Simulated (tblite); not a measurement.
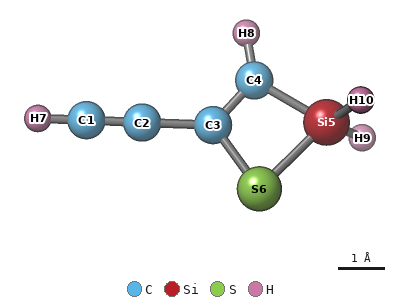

Starting structure of C4H4SSi. A ball-and-stick model, seen at a tilt.

These are results of tblite 0.8.0, GFN2-xTB geometry optimisation, gas phase, not measurements.

```xyz
10

C     3.0840    0.1457   -0.0230
C     1.8729    0.0753   -0.0161
C     0.3339   -0.0340    0.0156
C    -0.5132    0.1419    1.0596
Si   -2.1239   -0.1580    0.2092
S    -0.7388   -0.3905   -1.3624
H     4.1384    0.2195   -0.0453
H    -0.2894    0.3718    2.1114
H    -2.7890   -1.4252    0.5873
H    -2.9660    1.0582    0.0700
```

**Predict the outcome.**

Over 32 geometry steps the energy falls by 0.538 eV. The largest move after the best rigid fit is that of H7, 0.16 Å. By element the largest moves are H 0.16 Å, C 0.14 Å, S 0.13 Å, Si 0.06 Å. Near-neighbour distances that change, for instance: C2–C3 1.543 → 1.397 Å, Si5–S6 2.108 → 2.217 Å, Si5–H10 1.486 → 1.454 Å, Si5–H9 1.480 → 1.454 Å. Bond angles that change, for instance: Si5–C4–H8 130.7° → 136.5°, C2–C3–S6 126.8° → 121.4°, C3–C4–H8 129.5° → 124.7°. Cost: 0.29 s on 1 thread of Arm Neoverse N1, on a shared host.

History of the run:

```tsv
step	E − E(0), eV
0	0.0000
1	-0.2544
2	-0.3304
3	-0.3781
4	-0.4355
5	-0.4785
6	-0.4979
7	-0.5092
8	-0.5167
9	-0.5224
10	-0.5259
11	-0.5286
12	-0.5309
13	-0.5330
15	-0.5357
16	-0.5362
17	-0.5364
18	-0.5365
19	-0.5366
20	-0.5368
22	-0.5370
23	-0.5371
24	-0.5372
25	-0.5374
26	-0.5377
27	-0.5380
29	-0.5383
30	-0.5384
31	-0.5384
32	-0.5384
```

The structure at the end:

```xyz
10

C     2.9523    0.1355   -0.0562
C     1.7544    0.0739    0.0340
C     0.3614   -0.0091    0.0917
C    -0.4755    0.1543    1.1426
Si   -2.0972   -0.1425    0.2659
S    -0.6066   -0.3810   -1.3576
H     3.9984    0.1944   -0.1114
H    -0.1607    0.3868    2.1459
H    -2.7751   -1.4106    0.4811
H    -2.9425    1.0030   -0.0296
```

The end point in the same view:

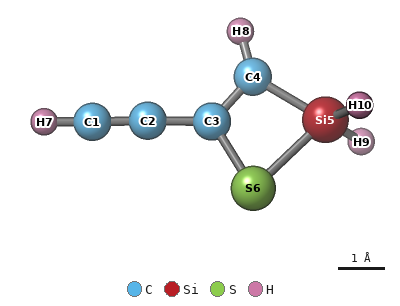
